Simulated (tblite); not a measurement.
Geometry relaxation, with input and output: C$_{8}$H$_{16}$B$_{2}$N$_{2}$ (part 1 of 2)

C$_{8}$H$_{16}$B$_{2}$N$_{2}$, SMILES CCCBN[BH2-][n+]1ccccc1, computed with GFN2-xTB geometry optimisation, gas phase (tblite 0.8.0).

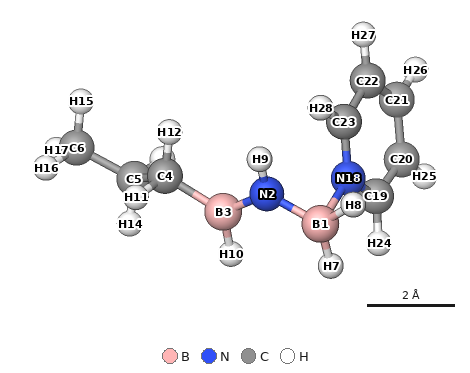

Figure 1. The structure as given in the input (ball-and-stick view, seen at a tilt; atoms are numbered from 1 in the order of the input).

### Input file
```
{"job": {"kind": "relax", "xc": "GFN2-xTB", "basis": "xTB"}, "charge": 0, "multiplicity": 1}
B      3.557400     0.069700    -0.242200
N      2.199300     0.523600    -0.058200
B      1.084100    -0.315400     0.212800
C     -0.355400     0.323700     0.450200
C     -1.550100    -0.561100     0.084200
C     -2.904600     0.048400     0.427100
H      3.779000    -1.101200    -0.219300
H      4.422600     0.901100    -0.430600
H      2.058200     1.512000    -0.073100
H      1.241900    -1.506900     0.252200
H     -0.391100     0.474800     1.562100
H     -0.449900     1.313000     0.029300
H     -1.525700    -0.745800    -0.997600
H     -1.439100    -1.550600     0.537800
H     -3.045800     1.042100    -0.056700
H     -2.982000     0.219300     1.543300
H     -3.728200    -0.594400     0.138200
N      3.234700     0.145500    -1.837400
C      3.403700    -0.898100    -2.611900
C      3.170400    -0.887100    -3.985400
C      2.710500     0.308600    -4.570100
C      2.537000     1.416000    -3.760300
C      2.825800     1.301500    -2.375000
H      3.741400    -1.835100    -2.136700
H      3.317900    -1.782900    -4.587200
H      2.494300     0.347400    -5.639500
H      2.196700     2.371300    -4.169000
H      2.682600     2.146300    -1.723500
```

The first line tells a small driver script what to run in tblite; the rest is the geometry in Å.

Hardware: 1 CPU thread, shared host.

Launched with:
```bash
OMP_NUM_THREADS=1 python <driver script> task.json out
```

### What the program printed
```
step      E/eV     max force
  0    -914.16525    4.900
  1    -914.71208    2.235
  2    -915.01064    1.464
  3    -915.19336    0.742
  4    -915.24602    0.575
  5    -915.31781    0.854
  6    -915.36420    0.744
  7    -915.40929    0.601
  8    -915.43897    0.402
  9    -915.46244    0.341
 10    -915.47953    0.261
 11    -915.48994    0.206
 12    -915.49667    0.247
 13    -915.50262    0.231
 14    -915.50788    0.162
 15    -915.51170    0.130
 16    -915.51427    0.106
 17    -915.51659    0.120
 18    -915.51893    0.123
 19    -915.52090    0.104
 20    -915.52255    0.103
 21    -915.52424    0.104
 22    -915.52607    0.109
 23    -915.52779    0.104
 24    -915.52915    0.057
 25    -915.53021    0.065
 26    -915.53116    0.063
 27    -915.53213    0.074
 28    -915.53315    0.069
 29    -915.53428    0.065
 30    -915.53548    0.068
 31    -915.53662    0.076
 32    -915.53758    0.064
 33    -915.53845    0.066
 34    -915.53942    0.071
 35    -915.54061    0.072
 36    -915.54196    0.081
 37    -915.54317    0.065
 38    -915.54410    0.067
 39    -915.54486    0.063
 40    -915.54557    0.057
 41    -915.54633    0.064
 42    -915.54714    0.075
 43    -915.54799    0.073
 44    -915.54883    0.070
 45    -915.54957    0.072
 46    -915.55014    0.061
 47    -915.55058    0.058
 48    -915.55097    0.046
 49    -915.55138    0.052
 50    -915.55186    0.055
 51    -915.55239    0.059
 52    -915.55294    0.047
 53    -915.55351    0.060
 54    -915.55407    0.051
 55    -915.55456    0.045
 56    -915.55495    0.036
 57    -915.55529    0.042
 58    -915.55563    0.047
 59    -915.55597    0.040
 60    -915.55631    0.038
 61    -915.55664    0.041
 62    -915.55698    0.042
 63    -915.55736    0.047
 64    -915.55783    0.049
 65    -915.55837    0.050
 66    -915.55896    0.050
 67    -915.55954    0.047
 68    -915.56008    0.045
 69    -915.56060    0.050
 70    -915.56114    0.051
 71    -915.56167    0.051
 72    -915.56224    0.043
 73    -915.56272    0.046
 74    -915.56313    0.044
 75    -915.56350    0.036
 76    -915.56378    0.031
 77    -915.56399    0.028
 78    -915.56417    0.030
 79    -915.56436    0.031
 80    -915.56455    0.026
 81    -915.56473    0.028
 82    -915.56491    0.030
 83    -915.56512    0.031
 84    -915.56538    0.033
 85    -915.56568    0.033
 86    -915.56601    0.033
 87    -915.56633    0.039
 88    -915.56667    0.036
 89    -915.56697    0.053
 90    -915.56731    0.035
 91    -915.56767    0.034
 92    -915.56802    0.047
 93    -915.56845    0.058
 94    -915.56912    0.062
 95    -915.57008    0.078
 96    -915.57136    0.095
 97    -915.57097    0.174
 98    -915.57371    0.110
 99    -915.57481    0.072
100    -915.57762    0.092
101    -915.57856    0.070
102    -915.57977    0.065
103    -915.58054    0.048
104    -915.58156    0.069
105    -915.58244    0.078
106    -915.58247    0.094
107    -915.58362    0.058
108    -915.58406    0.049
109    -915.58480    0.044
110    -915.58513    0.031
111    -915.58542    0.033
112    -915.58561    0.031
113    -915.58586    0.040
114    -915.58618    0.038
115    -915.58649    0.045
116    -915.58668    0.035
117    -915.58689    0.032
118    -915.58706    0.027
119    -915.58729    0.026
120    -915.58747    0.033
121    -915.58769    0.034
122    -915.58791    0.036
123    -915.58814    0.038
124    -915.58835    0.035
125    -915.58852    0.032
126    -915.58867    0.027
127    -915.58880    0.031
128    -915.58895    0.030
129    -915.58915    0.027
130    -915.58939    0.039
131    -915.58970    0.045
132    -915.59004    0.042
133    -915.59037    0.041
134    -915.59070    0.053
135    -915.59099    0.043
136    -915.59137    0.102
137    -915.59172    0.051
138    -915.59213    0.057
139    -915.59232    0.066
140    -915.59284    0.081
141    -915.59329    0.071
142    -915.59372    0.068
143    -915.59400    0.042
144    -915.59416    0.048
145    -915.59427    0.043
146    -915.59437    0.020
147    -915.59446    0.022
148    -915.59458    0.022
149    -915.59468    0.022
150    -915.59480    0.027
151    -915.59492    0.032
152    -915.59504    0.034
153    -915.59515    0.024
154    -915.59526    0.029
155    -915.59540    0.038
156    -915.59555    0.036
157    -915.59574    0.034
158    -915.59594    0.038
159    -915.59616    0.055
160    -915.59663    0.072
161    -915.59722    0.092
162    -915.59761    0.066
163    -915.59396    0.346
164    -915.59828    0.046
165    -915.59853    0.046
166    -915.59918    0.073
167    -915.59944    0.057
168    -915.60003    0.026
169    -915.60043    0.051
170    -915.60076    0.050
171    -915.60102    0.046
172    -915.60134    0.024
173    -915.60148    0.033
174    -915.60170    0.038
175    -915.60181    0.090
176    -915.60220    0.044
177    -915.60246    0.035
178    -915.60302    0.046
179    -915.60331    0.044
180    -915.60370    0.035
181    -915.60391    0.042
182    -915.60399    0.029
183    -915.60408    0.023
184    -915.60413    0.025
185    -915.60423    0.026
186    -915.60430    0.019
187    -915.60439    0.026
188    -915.60447    0.020
189    -915.60458    0.026
190    -915.60473    0.028
191    -915.60481    0.054
192    -915.60500    0.026
193    -915.60509    0.020
194    -915.60522    0.019
195    -915.60533    0.028
196    -915.60547    0.031
197    -915.60557    0.024
198    -915.60561    0.017
199    -915.60563    0.021
200    -915.60566    0.009
```

### Trajectory as extended XYZ (Å, eV, eV/Å), 8 of the 201 frames kept, from step=0 to step=200
```
28
Properties=species:S:1:pos:R:3:forces:R:3 step=0 energy=-914.16525
B     3.5574    0.0697   -0.2422    1.1970   0.0050  -2.7910
N     2.1993    0.5236   -0.0582   -3.3330  -1.0640   3.4300
B     1.0841   -0.3154    0.2128    0.9570   0.4420  -0.3150
C    -0.3554    0.3237    0.4502    0.0630  -0.4550   1.2590
C    -1.5501   -0.5611    0.0842    0.0350  -0.0120  -0.6250
C    -2.9046    0.0484    0.4271   -0.0090   0.8880   1.1280
H     3.7790   -1.1012   -0.2193    0.2260   0.4280   1.1080
H     4.4226    0.9011   -0.4306    0.1400  -0.2710   1.5980
H     2.0582    1.5120   -0.0731   -0.2480   0.2950   0.3360
H     1.2419   -1.5069    0.2522   -0.0380   0.6480  -0.0110
H    -0.3911    0.4748    1.5621   -0.0930  -0.0010  -0.6020
H    -0.4499    1.3130    0.0293   -0.1880   0.2900  -0.2970
H    -1.5257   -0.7458   -0.9976    0.0020   0.0930  -0.0220
H    -1.4391   -1.5506    0.5378   -0.0540   0.1980   0.2110
H    -3.0458    1.0421   -0.0567    0.1720  -0.7120   0.2570
H    -2.9820    0.2193    1.5433    0.0790  -0.1750  -1.1120
H    -3.7282   -0.5944    0.1382   -0.0080  -0.0790  -0.0760
N     3.2347    0.1455   -1.8374    0.9040   0.4910  -2.0320
C     3.4037   -0.8981   -2.6119    0.1190  -1.1740  -1.0230
C     3.1704   -0.8871   -3.9854   -0.4740   0.6380  -0.2180
C     2.7105    0.3086   -4.5701    0.2610  -0.9080  -0.0690
C     2.5370    1.4160   -3.7603    0.1860   0.1970   1.4410
C     2.8258    1.3015   -2.3750   -0.1980  -0.4120  -2.1070
H     3.7414   -1.8351   -2.1367   -0.1710   0.7170  -0.2190
H     3.3179   -1.7829   -4.5872   -0.0380   0.3280   0.2350
H     2.4943    0.3474   -5.6395    0.1150   0.0300   0.3950
H     2.1967    2.3713   -4.1690    0.1560  -0.4330   0.2350
H     2.6826    2.1463   -1.7235    0.2380   0.0080  -0.1150
28
Properties=species:S:1:pos:R:3:forces:R:3 step=29 energy=-915.53428
B     3.5270    0.1172   -0.3701    0.0650   0.0000  -0.0060
N     2.1512    0.4742    0.1490   -0.0350   0.0130  -0.0040
B     1.0402   -0.3303    0.2821    0.0110  -0.0320   0.0030
C    -0.3955    0.3146    0.5759   -0.0070  -0.0050   0.0120
C    -1.5596   -0.5596    0.1105   -0.0340  -0.0080  -0.0120
C    -2.9158    0.0522    0.4415   -0.0330   0.0310   0.0190
H     3.8630   -0.9903   -0.1075   -0.0150   0.0000   0.0230
H     4.3500    0.9491   -0.1286   -0.0270   0.0030   0.0290
H     2.0133    1.4593    0.3216    0.0310   0.0520  -0.0120
H     1.1522   -1.4926    0.1402    0.0070  -0.0130  -0.0480
H    -0.5215    0.5061    1.6459    0.0460  -0.0380   0.0270
H    -0.4848    1.2917    0.0894   -0.0050   0.0310   0.0050
H    -1.4875   -0.7088   -0.9696    0.0050  -0.0100  -0.0370
H    -1.4839   -1.5427    0.5781    0.0050  -0.0090   0.0320
H    -3.0315    1.0173   -0.0492    0.0040   0.0080  -0.0120
H    -3.0079    0.2078    1.5149   -0.0180  -0.0150   0.0070
H    -3.7284   -0.5954    0.1162    0.0060  -0.0020   0.0030
N     3.3421    0.1699   -1.9752    0.0030  -0.0110   0.0220
C     3.4690   -0.9094   -2.7328    0.0110   0.0070  -0.0190
C     3.1596   -0.9025   -4.0829   -0.0170  -0.0220  -0.0010
C     2.6912    0.2661   -4.6613    0.0600   0.0130   0.0120
C     2.5867    1.3954   -3.8615   -0.0280   0.0270   0.0220
C     2.9223    1.3030   -2.5259    0.0210  -0.0190  -0.0070
H     3.8274   -1.7973   -2.2323   -0.0340   0.0280  -0.0290
H     3.2756   -1.7990   -4.6693   -0.0020  -0.0440   0.0050
H     2.4258    0.3044   -5.7076    0.0140  -0.0170   0.0310
H     2.2464    2.3337   -4.2667   -0.0190   0.0380  -0.0260
H     2.8589    2.1520   -1.8615   -0.0140  -0.0060  -0.0390
28
Properties=species:S:1:pos:R:3:forces:R:3 step=57 energy=-915.55529
B     3.5174    0.1731   -0.3793   -0.0080   0.0020  -0.0140
N     2.1227    0.5116    0.1166   -0.0130  -0.0080  -0.0030
B     1.0153   -0.3076    0.1537   -0.0130  -0.0040  -0.0170
C    -0.4058    0.2538    0.6344    0.0210   0.0050   0.0020
C    -1.5916   -0.5825    0.1507    0.0210  -0.0010  -0.0150
C    -2.9328    0.0688    0.4664    0.0000   0.0150   0.0000
H     3.8645   -0.9231   -0.0822    0.0190  -0.0070  -0.0190
H     4.3127    1.0234   -0.1226    0.0100   0.0240   0.0090
H     2.0059    1.4689    0.4164    0.0000  -0.0120   0.0240
H     1.1179   -1.4233   -0.2123    0.0170   0.0040   0.0120
H    -0.4400    0.2959    1.7279    0.0090   0.0090  -0.0060
H    -0.5472    1.2854    0.2924    0.0060  -0.0110   0.0030
H    -1.5094   -0.7269   -0.9292   -0.0200   0.0000  -0.0370
H    -1.5476   -1.5698    0.6146    0.0020  -0.0100   0.0000
H    -2.9998    1.0429   -0.0138   -0.0160   0.0380  -0.0080
H    -3.0444    0.2118    1.5389   -0.0150  -0.0130   0.0240
H    -3.7593   -0.5429    0.1092   -0.0060  -0.0190   0.0200
N     3.3604    0.1953   -1.9830   -0.0170   0.0000  -0.0020
C     3.4640   -0.9060   -2.7123    0.0120  -0.0040   0.0020
C     3.1649   -0.9294   -4.0639    0.0070  -0.0060   0.0010
C     2.7349    0.2360   -4.6767    0.0040  -0.0080   0.0010
C     2.6404    1.3877   -3.9072    0.0050  -0.0050  -0.0040
C     2.9668    1.3212   -2.5676    0.0070   0.0090  -0.0020
H     3.7955   -1.7898   -2.1901   -0.0130  -0.0100   0.0180
H     3.2640   -1.8466   -4.6220   -0.0070  -0.0090   0.0020
H     2.4819    0.2486   -5.7258    0.0020   0.0070   0.0000
H     2.3184    2.3207   -4.3419    0.0080   0.0010   0.0070
H     2.9161    2.1888   -1.9281   -0.0220   0.0120   0.0010
```

Cost: the GFN2-xTB geometry optimisation behind this (28 atoms in its input) needed 2.9 s (wall time) on one thread of Arm Neoverse V2. The machine was shared with other jobs, which can slow a run.
